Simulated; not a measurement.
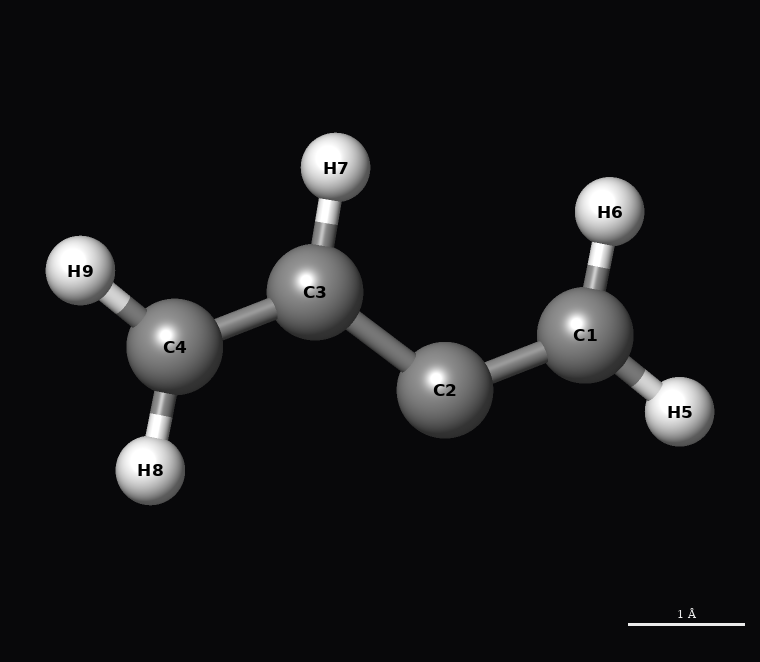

The picture comes from a calculation with the program.

The view is orthographic, and the bar gives the scale. The species is neutral and a spin doublet. Geometry: a fixed input geometry, not necessarily a minimum.

Write Cartesian coordinates in Å in the frame of the picture: x to the right, y up, z towards the viewer, origin at the mean of the atomic positions.

```xyz
9
C4H5
C    1.81  -0.12  -0.55
C    0.60  -0.59  -0.21
C   -0.52   0.26   0.17
C   -1.73  -0.22   0.50
H    2.63  -0.78  -0.83
H    2.02   0.95  -0.55
H   -0.34   1.33   0.18
H   -1.94  -1.28   0.51
H   -2.54   0.44   0.78
```
